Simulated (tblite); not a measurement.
**Run report: C$_{7}$H$_{12}$S, geometry relaxation**

- system: C$_{7}$H$_{12}$S, SMILES SC1CCC=CCC1
- method: GFN2-xTB geometry optimisation, gas phase (tblite 0.8.0)

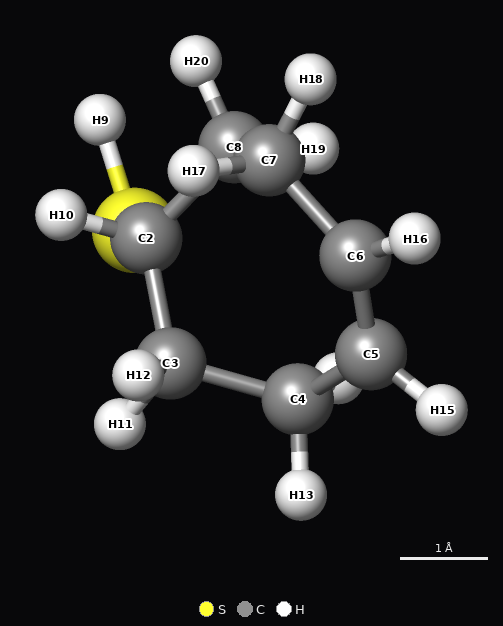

Fig. 1: The structure as given in the input (ball-and-stick view, seen at a tilt; atoms are numbered from 1 in the order of the input). Bond lengths as drawn: C–C 1.35 to 1.54 Å, C–H 1.08 to 1.11 Å, C–S 1.85 Å and H–S 1.34 Å.

### The input
```
{"job": {"xc": "GFN2-xTB", "basis": "xTB", "kind": "relax"}, "charge": 0, "multiplicity": 1}
S      2.734200    -0.659600     0.696200
C      1.318700    -0.164100    -0.391900
C      0.348000    -1.337200    -0.522600
C     -0.692200    -1.455100     0.588800
C     -1.819900    -0.471400     0.544700
C     -1.799200     0.769100     0.020800
C     -0.602800     1.526600    -0.500700
C      0.738400     1.147600     0.148100
H      3.470900     0.440200     0.497400
H      1.757900     0.016100    -1.365700
H      0.883700    -2.282500    -0.622100
H     -0.199100    -1.225200    -1.478400
H     -1.148400    -2.457700     0.516000
H     -0.215800    -1.429700     1.582800
H     -2.772000    -0.825700     0.930300
H     -2.733100     1.329200     0.024300
H     -0.556500     1.441400    -1.585300
H     -0.778900     2.579200    -0.276100
H      0.607200     1.116600     1.241200
H      1.453600     1.952900    -0.050800
```

The first line tells a small driver script what to run in tblite; the rest is the geometry in Å.

Run on 1 CPU thread, shared host.

Command:
```bash
OMP_NUM_THREADS=1 python <driver script> task.json out
```

### Output
```
step      E/eV     max force
  0    -662.05366    1.483
  1    -662.08135    1.165
  2    -662.09777    0.326
  3    -662.10555    0.259
  4    -662.11604    0.242
  5    -662.11964    0.142
  6    -662.12279    0.099
  7    -662.12458    0.119
  8    -662.12647    0.099
  9    -662.12812    0.111
 10    -662.12989    0.127
 11    -662.13171    0.129
 12    -662.13370    0.111
 13    -662.13563    0.106
 14    -662.13724    0.074
 15    -662.13860    0.093
 16    -662.14011    0.101
 17    -662.14196    0.101
 18    -662.14373    0.088
 19    -662.14487    0.067
 20    -662.14545    0.060
 21    -662.14588    0.046
 22    -662.14638    0.057
 23    -662.14687    0.063
 24    -662.14722    0.041
 25    -662.14741    0.033
 26    -662.14741    0.033
 27    -662.14749    0.026
 28    -662.14774    0.028
 29    -662.14781    0.030
 30    -662.14795    0.035
 31    -662.14813    0.027
 32    -662.14825    0.028
 33    -662.14840    0.029
 34    -662.14852    0.025
 35    -662.14861    0.020
 36    -662.14870    0.020
 37    -662.14877    0.019
 38    -662.14883    0.018
 39    -662.14888    0.015
 40    -662.14893    0.017
 41    -662.14897    0.014
 42    -662.14901    0.012
 43    -662.14904    0.012
 44    -662.14906    0.012
 45    -662.14910    0.014
 46    -662.14915    0.015
 47    -662.14920    0.014
 48    -662.14924    0.017
 49    -662.14929    0.018
 50    -662.14936    0.019
 51    -662.14944    0.026
 52    -662.14952    0.023
 53    -662.14958    0.017
 54    -662.14963    0.014
 55    -662.14968    0.016
 56    -662.14971    0.016
 57    -662.14973    0.009
 58    -662.14975    0.008
 59    -662.14977    0.011
 60    -662.14979    0.014
 61    -662.14981    0.012
 62    -662.14982    0.012
 63    -662.14984    0.011
 64    -662.14986    0.012
 65    -662.14987    0.012
 66    -662.14989    0.010
 67    -662.14991    0.011
 68    -662.14992    0.015
 69    -662.14994    0.013
 70    -662.14996    0.009
 71    -662.14997    0.009
 72    -662.14999    0.012
 73    -662.15000    0.017
 74    -662.15002    0.016
 75    -662.15004    0.011
 76    -662.15005    0.008
 77    -662.15006    0.010
 78    -662.15007    0.008
 79    -662.15007    0.006
 80    -662.15008    0.005
 81    -662.15008    0.007
 82    -662.15009    0.007
 83    -662.15009    0.004
 84    -662.15009    0.004
```

### Trajectory as extended XYZ (Å, eV, eV/Å), 5 of the 12 frames kept, from step=0 to step=84
```
20
Properties=species:S:1:pos:R:3:forces:R:3 step=0 energy=-662.05366
S     2.7342   -0.6596    0.6962    0.0380  -0.0160  -0.0050
C     1.3187   -0.1641   -0.3919   -0.0140   0.0600   0.4070
C     0.3480   -1.3372   -0.5226   -0.5780   0.3310  -0.4350
C    -0.6922   -1.4551    0.5888   -0.1310  -0.5030   0.4680
C    -1.8199   -0.4714    0.5447   -0.0060   1.2850  -0.7400
C    -1.7992    0.7691    0.0208    0.0960  -1.0010   0.6100
C    -0.6028    1.5266   -0.5007   -0.2030  -0.0920   0.3620
C     0.7384    1.1476    0.1481   -0.3300  -0.1380  -0.0110
H     3.4709    0.4402    0.4974   -0.1270  -0.1120   0.0030
H     1.7579    0.0161   -1.3657    0.1680   0.0430  -0.2990
H     0.8837   -2.2825   -0.6221    0.2410   0.1040   0.2170
H    -0.1991   -1.2252   -1.4784    0.1280   0.1100   0.2960
H    -1.1484   -2.4577    0.5160    0.1460   0.2050  -0.0140
H    -0.2158   -1.4297    1.5828    0.0440   0.1040  -0.2430
H    -2.7720   -0.8257    0.9303    0.2040  -0.0390  -0.0270
H    -2.7331    1.3292    0.0243    0.2380  -0.0710  -0.0450
H    -0.5565    1.4414   -1.5853    0.1190  -0.0950  -0.1460
H    -0.7789    2.5792   -0.2761   -0.0230   0.1290  -0.0360
H     0.6072    1.1166    1.2412   -0.0220  -0.2190  -0.3180
H     1.4536    1.9529   -0.0508    0.0120  -0.0860  -0.0430
20
Properties=species:S:1:pos:R:3:forces:R:3 step=22 energy=-662.14638
S     2.6818   -0.7185    0.6921   -0.0180   0.0000  -0.0250
C     1.3086   -0.1511   -0.4145    0.0460  -0.0110   0.0310
C     0.3192   -1.3036   -0.5614    0.0160   0.0350  -0.0220
C    -0.6622   -1.4262    0.6029    0.0310  -0.0190   0.0040
C    -1.8035   -0.4566    0.5316   -0.0090  -0.0210   0.0140
C    -1.7905    0.7728    0.0419   -0.0120   0.0090  -0.0100
C    -0.6120    1.5183   -0.5096    0.0240  -0.0100  -0.0060
C     0.7085    1.1281    0.1556    0.0220  -0.0340   0.0000
H     3.4301    0.3736    0.5538   -0.0090   0.0020   0.0100
H     1.7787    0.0438   -1.3837   -0.0240  -0.0050   0.0100
H     0.8901   -2.2322   -0.6505   -0.0140   0.0270  -0.0060
H    -0.2460   -1.1777   -1.4877    0.0010   0.0280   0.0030
H    -1.0742   -2.4377    0.6016   -0.0140  -0.0080   0.0030
H    -0.1241   -1.3082    1.5479    0.0170   0.0000   0.0190
H    -2.7372   -0.8392    0.9212   -0.0290  -0.0030   0.0240
H    -2.7155    1.3338    0.0398   -0.0280   0.0100  -0.0130
H    -0.5463    1.3649   -1.5909    0.0200  -0.0010  -0.0320
H    -0.7781    2.5864   -0.3518   -0.0140   0.0070   0.0100
H     0.5354    1.0001    1.2261    0.0070   0.0190  -0.0120
H     1.4321    1.9399    0.0326   -0.0150  -0.0230  -0.0010
20
Properties=species:S:1:pos:R:3:forces:R:3 step=45 energy=-662.14910
S     2.6822   -0.7311    0.6872   -0.0090  -0.0050   0.0020
C     1.3121   -0.1528   -0.4123    0.0070  -0.0030  -0.0020
C     0.3111   -1.2926   -0.5654    0.0070   0.0030  -0.0080
C    -0.6552   -1.4259    0.6111    0.0100  -0.0080  -0.0040
C    -1.7997   -0.4589    0.5433   -0.0010   0.0050   0.0010
C    -1.7892    0.7631    0.0338    0.0000  -0.0040   0.0020
C    -0.6087    1.5090   -0.5154    0.0120   0.0070  -0.0020
C     0.7121    1.1264    0.1548    0.0120  -0.0040  -0.0010
H     3.4137    0.3769    0.5894   -0.0110  -0.0020   0.0050
H     1.7780    0.0430   -1.3831    0.0020  -0.0020   0.0000
H     0.8703   -2.2239   -0.6847   -0.0020   0.0000   0.0020
H    -0.2667   -1.1374   -1.4793    0.0000  -0.0020   0.0000
H    -1.0676   -2.4375    0.6105    0.0010  -0.0080   0.0010
H    -0.1080   -1.3108    1.5516    0.0030   0.0090   0.0010
H    -2.7322   -0.8378    0.9407   -0.0100  -0.0050   0.0060
H    -2.7167    1.3207    0.0173   -0.0090   0.0080   0.0050
H    -0.5336    1.3586   -1.5973   -0.0040  -0.0040  -0.0060
H    -0.7811    2.5762   -0.3568   -0.0050   0.0090   0.0010
H     0.5401    1.0076    1.2262   -0.0010  -0.0020  -0.0040
H     1.4338    1.9379    0.0252   -0.0040   0.0080   0.0000
20
Properties=species:S:1:pos:R:3:forces:R:3 step=61 energy=-662.14981
S     2.6655   -0.7447    0.6961    0.0050  -0.0020  -0.0020
C     1.3141   -0.1556   -0.4191   -0.0100   0.0050  -0.0040
C     0.3076   -1.2892   -0.5772    0.0030  -0.0030  -0.0020
C    -0.6471   -1.4239    0.6090    0.0040  -0.0050  -0.0040
C    -1.7945   -0.4594    0.5494    0.0020  -0.0060  -0.0010
C    -1.7875    0.7624    0.0391    0.0010   0.0020   0.0120
C    -0.6098    1.5070   -0.5199   -0.0020  -0.0010  -0.0010
C     0.7153    1.1264    0.1440   -0.0040   0.0050  -0.0010
H     3.3807    0.3766    0.6461    0.0010   0.0030   0.0040
H     1.7900    0.0370   -1.3857    0.0010  -0.0020   0.0010
H     0.8621   -2.2216   -0.7077   -0.0010  -0.0060   0.0050
H    -0.2772   -1.1257   -1.4851    0.0040   0.0030   0.0020
H    -1.0541   -2.4375    0.6187   -0.0050   0.0000  -0.0030
H    -0.0899   -1.3002    1.5428   -0.0020  -0.0040  -0.0010
H    -2.7235   -0.8396    0.9542   -0.0010   0.0030   0.0030
H    -2.7145    1.3215    0.0322    0.0000   0.0030  -0.0030
H    -0.5423    1.3527   -1.6017    0.0000   0.0010  -0.0030
H    -0.7820    2.5749   -0.3631    0.0030  -0.0020  -0.0020
H     0.5467    1.0109    1.2163    0.0020   0.0040  -0.0010
H     1.4351    1.9386    0.0087    0.0000   0.0020   0.0000
20
Properties=species:S:1:pos:R:3:forces:R:3 step=84 energy=-662.15009
S     2.6633   -0.7457    0.6965    0.0010   0.0010   0.0000
C     1.3146   -0.1560   -0.4221   -0.0030  -0.0010   0.0000
C     0.3085   -1.2902   -0.5806   -0.0020  -0.0020   0.0010
C    -0.6477   -1.4284    0.6035   -0.0020   0.0020   0.0010
C    -1.7907   -0.4583    0.5548   -0.0020   0.0020   0.0000
C    -1.7844    0.7648    0.0475    0.0000   0.0030   0.0000
C    -0.6102    1.5060   -0.5232    0.0020  -0.0010  -0.0010
C     0.7178    1.1289    0.1367    0.0010   0.0000   0.0000
H     3.3592    0.3887    0.6818    0.0000   0.0010  -0.0010
H     1.7922    0.0338   -1.3885    0.0020  -0.0010   0.0020
H     0.8638   -2.2225   -0.7097    0.0000  -0.0010  -0.0010
H    -0.2752   -1.1271   -1.4891    0.0030   0.0020  -0.0020
H    -1.0613   -2.4396    0.6037    0.0020   0.0010  -0.0010
H    -0.0909   -1.3164    1.5390    0.0030  -0.0010   0.0000
H    -2.7173   -0.8346    0.9690    0.0000   0.0000   0.0020
H    -2.7093    1.3273    0.0506   -0.0010   0.0000   0.0010
H    -0.5480    1.3450   -1.6043   -0.0010  -0.0010  -0.0010
H    -0.7807    2.5750   -0.3724    0.0000  -0.0030   0.0000
H     0.5541    1.0197    1.2104   -0.0010  -0.0010   0.0000
H     1.4370    1.9403   -0.0066    0.0000   0.0010   0.0010
```

### Key numbers

| quantity | value |
| --- | --- |
| outcome | converged |
| total energy | −662.1501 eV |
| peak memory | 0.19 GiB |

Timing: the GFN2-xTB geometry optimisation behind this (20 atoms in its input) needed 0.47 s (wall time) on one thread of Arm Neoverse V2. The machine was shared with other jobs, which can slow a run.
